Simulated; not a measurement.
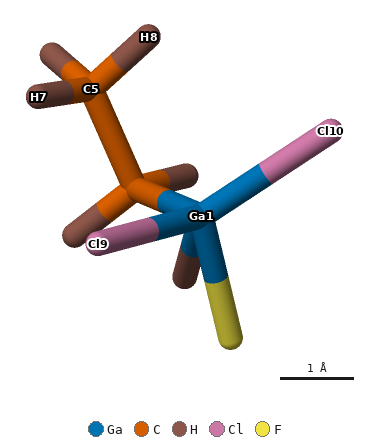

The input geometry (stick view, seen at a tilt; atoms are numbered from 1 in the order of the input). Sticks mark near contacts. Bond lengths as drawn: Cl–Ga 2.15 Å, C–C 1.56 Å, C–Ga 2.17 Å, C–H 1.11 Å, F–Ga 1.98 Å and Ga–H 1.81 Å.

Molecular dynamics of C2H6Cl2FGa (part 1 of 3)

C2H6Cl2FGa, computed with RKS PBE/def2-SVP.

It belongs to a series of runs on one base structure; here: dynamics from the highest image of the converged band. Figures and captions count atoms from 1; the log counts them from 0 in places.

### Input file
```yaml
crystal:
  periodic: [false, false, false]
  atoms:
    - { symbol: Ga, position_ang: [-0.108944, -0.225383, 0.252574] }
    - { symbol: C, position_ang: [0.103972, -0.171746, 2.40672] }
    - { symbol: H, position_ang: [-0.787036, -0.472796, 2.997904] }
    - { symbol: H, position_ang: [1.005194, -0.613933, 2.885728] }
    - { symbol: C, position_ang: [0.238985, 1.376737, 2.464482] }
    - { symbol: H, position_ang: [0.344514, 1.709802, 3.516583] }
    - { symbol: H, position_ang: [1.128572, 1.737812, 1.909892] }
    - { symbol: H, position_ang: [-0.653745, 1.884793, 2.045937] }
    - { symbol: Cl, position_ang: [1.679326, 0.316956, -0.819965] }
    - { symbol: Cl, position_ang: [-2.053072, 0.403701, -0.427451] }
    - { symbol: F, position_ang: [-0.085677, -2.151254, 0.730357] }
    - { symbol: H, position_ang: [0.026713, -1.378988, 1.641741] }
basis:
  gaussian: { orbitals: def2-SVP }
hamiltonian:
  xc: pbe
md:
  timestep: 0.5
  n_steps: 200
  ensemble: nve
  temperature: 100.0
  initial_velocities: maxwell_boltzmann
  seed: 7969
```

Run on 4 threads of Intel Xeon (Granite Rapids), 16 GiB of memory available, shared host.

Run as:
```bash
dft run input.yaml --threads 4 --pin off --max-ram 5120MiB --backend cpu --events-out ev --progress --plain --runs-dir out
```

### The program's output
```
Engine: dft, x86_64-unknown-linux-gnu
Functional definition: PBE
  parameter kappa = 0.804
  parameter beta = 0.06672455060314922
  exchange = pbe_x(kappa = kappa, mu = beta*pi^2/3)
  correlation = pbe_c(beta = beta)
1557 factors; their error is unknown
mean field evaluation 1: about -82262.6986 eV, gradient 6.9e1 eV
mean field evaluation 2: about -82242.6274 eV, gradient 1.1e2 eV
mean field evaluation 4: about -82272.7801 eV, gradient 4.7e0 eV
mean field evaluation 8: about -82272.8377 eV, gradient 2.4e-1 eV
mean field evaluation 16: about -82272.7582 eV, gradient 3.8e-4 eV
mean field -82272.75823591 eV, -3023.4680986911 hartree, gradient 3.6e-5 eV, S^2 0.000000; 0 other end points of the search recorded, 0 dependent functions left out
the calculation of the forces begins
reference -82272.75827711 eV, -3023.4681002051 hartree; 46, 46 occupied and 94, 94 virtual orbitals, 1557 factors
md step     0: t =     0.00 fs  T =   100.0 K  F+E_penalty+E_count = -82272.75823591 eV  E_kin = 0.129260 eV  conserved = -82272.62897591 eV  (29 SCF iters)
these checks for a lower state are left out or cut short: starts, cluster_reference, orbital_swaps, neighbouring_geometries, increment
1557 factors; their error is unknown
mean field -82272.75462515 eV, -3023.4679659983 hartree, gradient 1.9e-5 eV, S^2 0.000000; 0 other end points of the search recorded, 0 dependent functions left out
the calculation of the forces begins
reference -82272.75466633 eV, -3023.4679675118 hartree; 46, 46 occupied and 94, 94 virtual orbitals, 1557 factors
md step     1: t =     0.50 fs  T =    97.2 K  F+E_penalty+E_count = -82272.75462515 eV  E_kin = 0.125689 eV  conserved = -82272.62893587 eV  (32 SCF iters)
[... from here on the SCF iterations and repeated set-up lines of each step are left out, up to the last step ...]
md step     2: t =     1.00 fs  T =    89.5 K  F+E_penalty+E_count = -82272.74443200 eV  E_kin = 0.115674 eV  conserved = -82272.62875770 eV  (32 SCF iters)
md step     3: t =     1.50 fs  T =    79.0 K  F+E_penalty+E_count = -82272.73054470 eV  E_kin = 0.102054 eV  conserved = -82272.62849073 eV  (32 SCF iters)
md step     4: t =     2.00 fs  T =    68.8 K  F+E_penalty+E_count = -82272.71717916 eV  E_kin = 0.088947 eV  conserved = -82272.62823245 eV  (32 SCF iters)
md step     5: t =     2.50 fs  T =    62.1 K  F+E_penalty+E_count = -82272.70836344 eV  E_kin = 0.080273 eV  conserved = -82272.62809015 eV  (32 SCF iters)
md step     6: t =     3.00 fs  T =    60.5 K  F+E_penalty+E_count = -82272.70631254 eV  E_kin = 0.078190 eV  conserved = -82272.62812215 eV  (32 SCF iters)
md step     7: t =     3.50 fs  T =    63.6 K  F+E_penalty+E_count = -82272.71054337 eV  E_kin = 0.082238 eV  conserved = -82272.62830518 eV  (32 SCF iters)
md step     8: t =     4.00 fs  T =    69.4 K  F+E_penalty+E_count = -82272.71822334 eV  E_kin = 0.089674 eV  conserved = -82272.62854885 eV  (32 SCF iters)
md step     9: t =     4.50 fs  T =    74.9 K  F+E_penalty+E_count = -82272.72552951 eV  E_kin = 0.096780 eV  conserved = -82272.62874946 eV  (32 SCF iters)
md step    10: t =     5.00 fs  T =    77.7 K  F+E_penalty+E_count = -82272.72924406 eV  E_kin = 0.100406 eV  conserved = -82272.62883782 eV  (32 SCF iters)
md step    11: t =     5.50 fs  T =    76.6 K  F+E_penalty+E_count = -82272.72785163 eV  E_kin = 0.099053 eV  conserved = -82272.62879841 eV  (32 SCF iters)
md step    12: t =     6.00 fs  T =    72.1 K  F+E_penalty+E_count = -82272.72183193 eV  E_kin = 0.093173 eV  conserved = -82272.62865858 eV  (32 SCF iters)
md step    13: t =     6.50 fs  T =    65.6 K  F+E_penalty+E_count = -82272.71327717 eV  E_kin = 0.084811 eV  conserved = -82272.62846667 eV  (32 SCF iters)
md step    14: t =     7.00 fs  T =    59.5 K  F+E_penalty+E_count = -82272.70514900 eV  E_kin = 0.076875 eV  conserved = -82272.62827424 eV  (32 SCF iters)
md step    15: t =     7.50 fs  T =    56.0 K  F+E_penalty+E_count = -82272.70045971 eV  E_kin = 0.072334 eV  conserved = -82272.62812554 eV  (32 SCF iters)
md step    16: t =     8.00 fs  T =    56.9 K  F+E_penalty+E_count = -82272.70155778 eV  E_kin = 0.073506 eV  conserved = -82272.62805190 eV  (32 SCF iters)
md step    17: t =     8.50 fs  T =    63.1 K  F+E_penalty+E_count = -82272.70961507 eV  E_kin = 0.081546 eV  conserved = -82272.62806937 eV  (32 SCF iters)
md step    18: t =     9.00 fs  T =    74.4 K  F+E_penalty+E_count = -82272.72436666 eV  E_kin = 0.096190 eV  conserved = -82272.62817686 eV  (30 SCF iters)
md step    19: t =     9.50 fs  T =    89.6 K  F+E_penalty+E_count = -82272.74413527 eV  E_kin = 0.115780 eV  conserved = -82272.62835539 eV  (32 SCF iters)
md step    20: t =    10.00 fs  T =   106.4 K  F+E_penalty+E_count = -82272.76615008 eV  E_kin = 0.137581 eV  conserved = -82272.62856873 eV  (32 SCF iters)
md step    21: t =    10.50 fs  T =   122.5 K  F+E_penalty+E_count = -82272.78714066 eV  E_kin = 0.158373 eV  conserved = -82272.62876748 eV  (32 SCF iters)
md step    22: t =    11.00 fs  T =   135.6 K  F+E_penalty+E_count = -82272.80413562 eV  E_kin = 0.175239 eV  conserved = -82272.62889685 eV  (32 SCF iters)
md step    23: t =    11.50 fs  T =   144.2 K  F+E_penalty+E_count = -82272.81532216 eV  E_kin = 0.186409 eV  conserved = -82272.62891297 eV  (32 SCF iters)
md step    24: t =    12.00 fs  T =   148.5 K  F+E_penalty+E_count = -82272.82071212 eV  E_kin = 0.191909 eV  conserved = -82272.62880356 eV  (31 SCF iters)
md step    25: t =    12.50 fs  T =   149.8 K  F+E_penalty+E_count = -82272.82228749 eV  E_kin = 0.193680 eV  conserved = -82272.62860724 eV  (31 SCF iters)
md step    26: t =    13.00 fs  T =   150.8 K  F+E_penalty+E_count = -82272.82336298 eV  E_kin = 0.194952 eV  conserved = -82272.62841049 eV  (31 SCF iters)
md step    27: t =    13.50 fs  T =   153.9 K  F+E_penalty+E_count = -82272.82723775 eV  E_kin = 0.198926 eV  conserved = -82272.62831165 eV  (31 SCF iters)
md step    28: t =    14.00 fs  T =   160.4 K  F+E_penalty+E_count = -82272.83569881 eV  E_kin = 0.207336 eV  conserved = -82272.62836277 eV  (31 SCF iters)
md step    29: t =    14.50 fs  T =   170.0 K  F+E_penalty+E_count = -82272.84822464 eV  E_kin = 0.219691 eV  conserved = -82272.62853326 eV  (31 SCF iters)
md step    30: t =    15.00 fs  T =   180.8 K  F+E_penalty+E_count = -82272.86242619 eV  E_kin = 0.233700 eV  conserved = -82272.62872651 eV  (31 SCF iters)
md step    31: t =    15.50 fs  T =   190.8 K  F+E_penalty+E_count = -82272.87548030 eV  E_kin = 0.246640 eV  conserved = -82272.62884043 eV  (31 SCF iters)
md step    32: t =    16.00 fs  T =   198.7 K  F+E_penalty+E_count = -82272.88566368 eV  E_kin = 0.256836 eV  conserved = -82272.62882756 eV  (31 SCF iters)
md step    33: t =    16.50 fs  T =   204.5 K  F+E_penalty+E_count = -82272.89310574 eV  E_kin = 0.264394 eV  conserved = -82272.62871217 eV  (31 SCF iters)
md step    34: t =    17.00 fs  T =   209.6 K  F+E_penalty+E_count = -82272.89948431 eV  E_kin = 0.270923 eV  conserved = -82272.62856094 eV  (32 SCF iters)
md step    35: t =    17.50 fs  T =   215.6 K  F+E_penalty+E_count = -82272.90706102 eV  E_kin = 0.278623 eV  conserved = -82272.62843834 eV  (32 SCF iters)
md step    36: t =    18.00 fs  T =   223.8 K  F+E_penalty+E_count = -82272.91771807 eV  E_kin = 0.289342 eV  conserved = -82272.62837611 eV  (32 SCF iters)
md step    37: t =    18.50 fs  T =   235.2 K  F+E_penalty+E_count = -82272.93245168 eV  E_kin = 0.304081 eV  conserved = -82272.62837078 eV  (32 SCF iters)
md step    38: t =    19.00 fs  T =   249.9 K  F+E_penalty+E_count = -82272.95136301 eV  E_kin = 0.322957 eV  conserved = -82272.62840579 eV  (30 SCF iters)
md step    39: t =    19.50 fs  T =   267.2 K  F+E_penalty+E_count = -82272.97388320 eV  E_kin = 0.345416 eV  conserved = -82272.62846702 eV  (32 SCF iters)
md step    40: t =    20.00 fs  T =   286.6 K  F+E_penalty+E_count = -82272.99898638 eV  E_kin = 0.370438 eV  conserved = -82272.62854846 eV  (32 SCF iters)
md step    41: t =    20.50 fs  T =   306.9 K  F+E_penalty+E_count = -82273.02530886 eV  E_kin = 0.396663 eV  conserved = -82272.62864566 eV  (32 SCF iters)
md step    42: t =    21.00 fs  T =   326.9 K  F+E_penalty+E_count = -82273.05126060 eV  E_kin = 0.422515 eV  conserved = -82272.62874555 eV  (32 SCF iters)
md step    43: t =    21.50 fs  T =   345.4 K  F+E_penalty+E_count = -82273.07526316 eV  E_kin = 0.446441 eV  conserved = -82272.62882197 eV  (33 SCF iters)
md step    44: t =    22.00 fs  T =   361.5 K  F+E_penalty+E_count = -82273.09617719 eV  E_kin = 0.467338 eV  conserved = -82272.62883947 eV  (33 SCF iters)
md step    45: t =    22.50 fs  T =   375.3 K  F+E_penalty+E_count = -82273.11384880 eV  E_kin = 0.485081 eV  conserved = -82272.62876740 eV  (33 SCF iters)
md step    46: t =    23.00 fs  T =   387.5 K  F+E_penalty+E_count = -82273.12954657 eV  E_kin = 0.500944 eV  conserved = -82272.62860264 eV  (33 SCF iters)
md step    47: t =    23.50 fs  T =   400.4 K  F+E_penalty+E_count = -82273.14595246 eV  E_kin = 0.517563 eV  conserved = -82272.62838946 eV  (32 SCF iters)
md step    48: t =    24.00 fs  T =   416.4 K  F+E_penalty+E_count = -82273.16643454 eV  E_kin = 0.538218 eV  conserved = -82272.62821647 eV  (32 SCF iters)
md step    49: t =    24.50 fs  T =   437.5 K  F+E_penalty+E_count = -82273.19366939 eV  E_kin = 0.565487 eV  conserved = -82272.62818191 eV  (32 SCF iters)
md step    50: t =    25.00 fs  T =   464.1 K  F+E_penalty+E_count = -82273.22816990 eV  E_kin = 0.599835 eV  conserved = -82272.62833502 eV  (31 SCF iters)
md step    51: t =    25.50 fs  T =   494.3 K  F+E_penalty+E_count = -82273.26757282 eV  E_kin = 0.638936 eV  conserved = -82272.62863667 eV  (31 SCF iters)
md step    52: t =    26.00 fs  T =   524.7 K  F+E_penalty+E_count = -82273.30725645 eV  E_kin = 0.678286 eV  conserved = -82272.62897015 eV  (31 SCF iters)
md step    53: t =    26.50 fs  T =   551.5 K  F+E_penalty+E_count = -82273.34211741 eV  E_kin = 0.712919 eV  conserved = -82272.62919809 eV  (31 SCF iters)
md step    54: t =    27.00 fs  T =   572.1 K  F+E_penalty+E_count = -82273.36866395 eV  E_kin = 0.739436 eV  conserved = -82272.62922757 eV  (31 SCF iters)
md step    55: t =    27.50 fs  T =   586.0 K  F+E_penalty+E_count = -82273.38644678 eV  E_kin = 0.757399 eV  conserved = -82272.62904748 eV  (31 SCF iters)
md step    56: t =    28.00 fs  T =   595.3 K  F+E_penalty+E_count = -82273.39823100 eV  E_kin = 0.769499 eV  conserved = -82272.62873186 eV  (31 SCF iters)
md step    57: t =    28.50 fs  T =   603.8 K  F+E_penalty+E_count = -82273.40887706 eV  E_kin = 0.780473 eV  conserved = -82272.62840378 eV  (30 SCF iters)
md step    58: t =    29.00 fs  T =   615.2 K  F+E_penalty+E_count = -82273.42344948 eV  E_kin = 0.795266 eV  conserved = -82272.62818314 eV  (31 SCF iters)
md step    59: t =    29.50 fs  T =   632.2 K  F+E_penalty+E_count = -82273.44536951 eV  E_kin = 0.817233 eV  conserved = -82272.62813655 eV  (32 SCF iters)
md step    60: t =    30.00 fs  T =   655.4 K  F+E_penalty+E_count = -82273.47537583 eV  E_kin = 0.847119 eV  conserved = -82272.62825634 eV  (32 SCF iters)
md step    61: t =    30.50 fs  T =   683.2 K  F+E_penalty+E_count = -82273.51160334 eV  E_kin = 0.883122 eV  conserved = -82272.62848170 eV  (32 SCF iters)
md step    62: t =    31.00 fs  T =   713.1 K  F+E_penalty+E_count = -82273.55049671 eV  E_kin = 0.921761 eV  conserved = -82272.62873558 eV  (32 SCF iters)
md step    63: t =    31.50 fs  T =   741.9 K  F+E_penalty+E_count = -82273.58798710 eV  E_kin = 0.959027 eV  conserved = -82272.62895994 eV  (32 SCF iters)
md step    64: t =    32.00 fs  T =   766.9 K  F+E_penalty+E_count = -82273.62044707 eV  E_kin = 0.991327 eV  conserved = -82272.62911996 eV  (32 SCF iters)
md step    65: t =    32.50 fs  T =   786.1 K  F+E_penalty+E_count = -82273.64529713 eV  E_kin = 1.016102 eV  conserved = -82272.62919523 eV  (32 SCF iters)
md step    66: t =    33.00 fs  T =   798.5 K  F+E_penalty+E_count = -82273.66137160 eV  E_kin = 1.032202 eV  conserved = -82272.62916972 eV  (32 SCF iters)
md step    67: t =    33.50 fs  T =   804.7 K  F+E_penalty+E_count = -82273.66917608 eV  E_kin = 1.040143 eV  conserved = -82272.62903327 eV  (32 SCF iters)
md step    68: t =    34.00 fs  T =   806.3 K  F+E_penalty+E_count = -82273.67100461 eV  E_kin = 1.042207 eV  conserved = -82272.62879767 eV  (32 SCF iters)
md step    69: t =    34.50 fs  T =   806.3 K  F+E_penalty+E_count = -82273.67068559 eV  E_kin = 1.042170 eV  conserved = -82272.62851595 eV  (32 SCF iters)
md step    70: t =    35.00 fs  T =   808.0 K  F+E_penalty+E_count = -82273.67269509 eV  E_kin = 1.044411 eV  conserved = -82272.62828456 eV  (31 SCF iters)
md step    71: t =    35.50 fs  T =   814.2 K  F+E_penalty+E_count = -82273.68064867 eV  E_kin = 1.052439 eV  conserved = -82272.62821003 eV  (31 SCF iters)
md step    72: t =    36.00 fs  T =   825.7 K  F+E_penalty+E_count = -82273.69569042 eV  E_kin = 1.067340 eV  conserved = -82272.62835042 eV  (31 SCF iters)
md step    73: t =    36.50 fs  T =   840.9 K  F+E_penalty+E_count = -82273.71564712 eV  E_kin = 1.086977 eV  conserved = -82272.62867039 eV  (31 SCF iters)
md step    74: t =    37.00 fs  T =   856.1 K  F+E_penalty+E_count = -82273.73559776 eV  E_kin = 1.106550 eV  conserved = -82272.62904737 eV  (31 SCF iters)
md step    75: t =    37.50 fs  T =   866.8 K  F+E_penalty+E_count = -82273.74975971 eV  E_kin = 1.120434 eV  conserved = -82272.62932597 eV  (31 SCF iters)
md step    76: t =    38.00 fs  T =   869.9 K  F+E_penalty+E_count = -82273.75386854 eV  E_kin = 1.124481 eV  conserved = -82272.62938765 eV  (30 SCF iters)
md step    77: t =    38.50 fs  T =   864.8 K  F+E_penalty+E_count = -82273.74700595 eV  E_kin = 1.117808 eV  conserved = -82272.62919767 eV  (31 SCF iters)
md step    78: t =    39.00 fs  T =   853.6 K  F+E_penalty+E_count = -82273.73213433 eV  E_kin = 1.103315 eV  conserved = -82272.62881942 eV  (31 SCF iters)
md step    79: t =    39.50 fs  T =   840.7 K  F+E_penalty+E_count = -82273.71511479 eV  E_kin = 1.086723 eV  conserved = -82272.62839197 eV  (31 SCF iters)
md step    80: t =    40.00 fs  T =   831.3 K  F+E_penalty+E_count = -82273.70256061 eV  E_kin = 1.074486 eV  conserved = -82272.62807468 eV  (32 SCF iters)
md step    81: t =    40.50 fs  T =   828.9 K  F+E_penalty+E_count = -82273.69939205 eV  E_kin = 1.071417 eV  conserved = -82272.62797499 eV  (32 SCF iters)
md step    82: t =    41.00 fs  T =   834.8 K  F+E_penalty+E_count = -82273.70717252 eV  E_kin = 1.079069 eV  conserved = -82272.62810353 eV  (32 SCF iters)
md step    83: t =    41.50 fs  T =   847.5 K  F+E_penalty+E_count = -82273.72391198 eV  E_kin = 1.095529 eV  conserved = -82272.62838269 eV  (32 SCF iters)
md step    84: t =    42.00 fs  T =   863.8 K  F+E_penalty+E_count = -82273.74521293 eV  E_kin = 1.116512 eV  conserved = -82272.62870099 eV  (32 SCF iters)
md step    85: t =    42.50 fs  T =   879.6 K  F+E_penalty+E_count = -82273.76598018 eV  E_kin = 1.137014 eV  conserved = -82272.62896606 eV  (32 SCF iters)
md step    86: t =    43.00 fs  T =   891.8 K  F+E_penalty+E_count = -82273.78189693 eV  E_kin = 1.152771 eV  conserved = -82272.62912615 eV  (32 SCF iters)
md step    87: t =    43.50 fs  T =   898.3 K  F+E_penalty+E_count = -82273.79030923 eV  E_kin = 1.161147 eV  conserved = -82272.62916184 eV  (32 SCF iters)
md step    88: t =    44.00 fs  T =   898.6 K  F+E_penalty+E_count = -82273.79059131 eV  E_kin = 1.161519 eV  conserved = -82272.62907202 eV  (32 SCF iters)
md step    89: t =    44.50 fs  T =   893.8 K  F+E_penalty+E_count = -82273.78417962 eV  E_kin = 1.155310 eV  conserved = -82272.62886957 eV  (32 SCF iters)
md step    90: t =    45.00 fs  T =   886.4 K  F+E_penalty+E_count = -82273.77432504 eV  E_kin = 1.145732 eV  conserved = -82272.62859281 eV  (32 SCF iters)
md step    91: t =    45.50 fs  T =   879.7 K  F+E_penalty+E_count = -82273.76543078 eV  E_kin = 1.137116 eV  conserved = -82272.62831445 eV  (32 SCF iters)
md step    92: t =    46.00 fs  T =   877.1 K  F+E_penalty+E_count = -82273.76187450 eV  E_kin = 1.133745 eV  conserved = -82272.62812970 eV  (32 SCF iters)
md step    93: t =    46.50 fs  T =   880.7 K  F+E_penalty+E_count = -82273.76651388 eV  E_kin = 1.138393 eV  conserved = -82272.62812047 eV  (32 SCF iters)
md step    94: t =    47.00 fs  T =   890.6 K  F+E_penalty+E_count = -82273.77944635 eV  E_kin = 1.151138 eV  conserved = -82272.62830828 eV  (32 SCF iters)
md step    95: t =    47.50 fs  T =   904.4 K  F+E_penalty+E_count = -82273.79770159 eV  E_kin = 1.169067 eV  conserved = -82272.62863484 eV  (30 SCF iters)
md step    96: t =    48.00 fs  T =   918.4 K  F+E_penalty+E_count = -82273.81614957 eV  E_kin = 1.187164 eV  conserved = -82272.62898507 eV  (32 SCF iters)
md step    97: t =    48.50 fs  T =   928.4 K  F+E_penalty+E_count = -82273.82927943 eV  E_kin = 1.200043 eV  conserved = -82272.62923658 eV  (31 SCF iters)
md step    98: t =    49.00 fs  T =   931.3 K  F+E_penalty+E_count = -82273.83310756 eV  E_kin = 1.203803 eV  conserved = -82272.62930418 eV  (31 SCF iters)
md step    99: t =    49.50 fs  T =   926.3 K  F+E_penalty+E_count = -82273.82652593 eV  E_kin = 1.197364 eV  conserved = -82272.62916211 eV  (30 SCF iters)
md step   100: t =    50.00 fs  T =   915.1 K  F+E_penalty+E_count = -82273.81171467 eV  E_kin = 1.182866 eV  conserved = -82272.62884883 eV  (31 SCF iters)
md step   101: t =    50.50 fs  T =   901.3 K  F+E_penalty+E_count = -82273.79353120 eV  E_kin = 1.165072 eV  conserved = -82272.62845967 eV  (30 SCF iters)
md step   102: t =    51.00 fs  T =   889.6 K  F+E_penalty+E_count = -82273.77801508 eV  E_kin = 1.149894 eV  conserved = -82272.62812099 eV  (30 SCF iters)
md step   103: t =    51.50 fs  T =   883.9 K  F+E_penalty+E_count = -82273.77042341 eV  E_kin = 1.142478 eV  conserved = -82272.62794582 eV  (31 SCF iters)
md step   104: t =    52.00 fs  T =   886.2 K  F+E_penalty+E_count = -82273.77348601 eV  E_kin = 1.145500 eV  conserved = -82272.62798650 eV  (31 SCF iters)
md step   105: t =    52.50 fs  T =   896.2 K  F+E_penalty+E_count = -82273.78659425 eV  E_kin = 1.158381 eV  conserved = -82272.62821326 eV  (31 SCF iters)
```

The PBE/def2-SVP dynamics run behind this (12 atoms in its input) took 3 min of wall time on 4 threads of Intel Xeon 6975P-C (Granite Rapids). The machine was shared, so the time is rough. The program was a development build.
